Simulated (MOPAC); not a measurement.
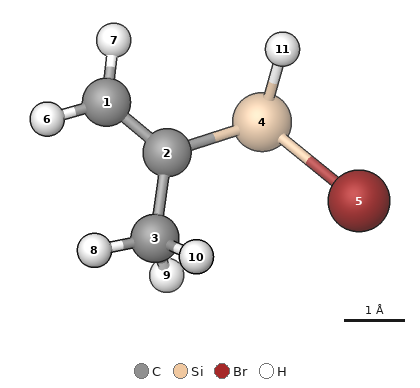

*The structure (ball-and-stick view, seen at a tilt; atoms are numbered from 1 in the order of the input).*

Bond lengths as drawn: Br–Si 2.42 Å, C–C 1.33 to 1.50 Å, C–H 1.08 to 1.10 Å, C–Si 1.88 Å and H–Si 1.49 Å.

# Run report: C3H6BrSi (charge −1), excited-state calculation

- system: C3H6BrSi, charge −1
- method: PM6-DH2, closed shell, dispersion DH2, COSMO solvent ethanol (MOPAC 23.2.5)

The geometry comes from this level: GFN2-xTB.

### Input file (mol.mop)
```
PM6-DH2 SCFCRT=0.001 MECI DAMP=1.0 EPS=24.9 CHARGE=-1 C.I.=(30,2) 1SCF ITRY=90 AUX(PRECISION=6) THREADS=1
PM6-DH2 excited

C     0.000000  0    0.000000  0    0.000000  0   0   0   0
C     1.329800  1    0.000000  0    0.000000  0   1   0   0
C     1.497457  1  120.062070  1    0.000000  0   2   1   0
Si    1.882535  1  119.838520  1  167.106590  1   2   1   3
Br    2.415005  1  101.734110  1  151.654720  1   4   2   1
H     1.087477  1  123.408090  1    2.304780  1   1   2   3
H     1.082298  1  115.279770  1 -179.010960  1   1   6   2
H     1.095056  1  112.219400  1   -4.025020  1   3   2   1
H     1.092470  1  108.559570  1 -121.830560  1   3   8   2
H     1.091587  1  107.069630  1  116.903110  1   3   9   8
H     1.490954  1  100.867370  1   56.833770  1   4   2   1
```

Run on 1 thread of Arm Neoverse N1, 16 GiB of memory available, shared host.

Launched with:
```bash
mopac mol.mop
```

### Log
```
MOPAC v23.2.5
PM6-DH2 CALCULATION RESULTS

 *  PM6-DH2    - CORRECT DISPERSION AND HYDROGEN BOND TERMS USING PM6-DH2
 *
 *
 *
 *                 CHARGE ON SYSTEM = -1
 *
 *
 *
 *  C.I.=(N,M) - 2 DOUBLY FILLED LEVELS USED IN A C.I. INVOLVING 30 M.O.'S
 *  EPS=24.9   - USE COSMO IMPLICIT SOLVATION MODEL
 *  1SCF       - DO 1 SCF AND THEN STOP
 *  THREADS=1  - MULTI-THREADING NOT USED
 *  SCFCRT     - DEFAULT SCF CRITERION REPLACED BY   0.100E-02
 *  ITRY=      - DO A MAXIMUM OF    90 ITERATIONS FOR SCF
 *  DAMP=      - DAMP SCF OSCILLATIONS USING DAMP=  1.00
 *  AUX        - OUTPUT AUXILIARY INFORMATION
 *  MECI       - M.E.C.I. WORKING TO BE PRINTED
 *
 *      Maximum size of open space = 29 M.O.s
 *      Size requested: 30
 *

          Maximum size of open space = 29 M.O.s
 *
 *  Errors detected in keywords.  Job stopped here to avoid wasting time.
 *

 *                                                                            *
 *     Error and normal termination messages reported in this calculation     *
 *                                                                            *
 * Maximum size of open space = 29 M.O.s                                      *
 * JOB ENDED NORMALLY                                                         *
 *                                                                            *

 TOTAL JOB TIME:             0.00 SECONDS

 == MOPAC DONE ==
```

### Outcome

```tsv
quantity	value
outcome	refused by the program
```

### What went wrong

Some settings of this run were drawn to be unusual or wrong. The program refused the input: “Maximum size of open space = 29 M.O.s”
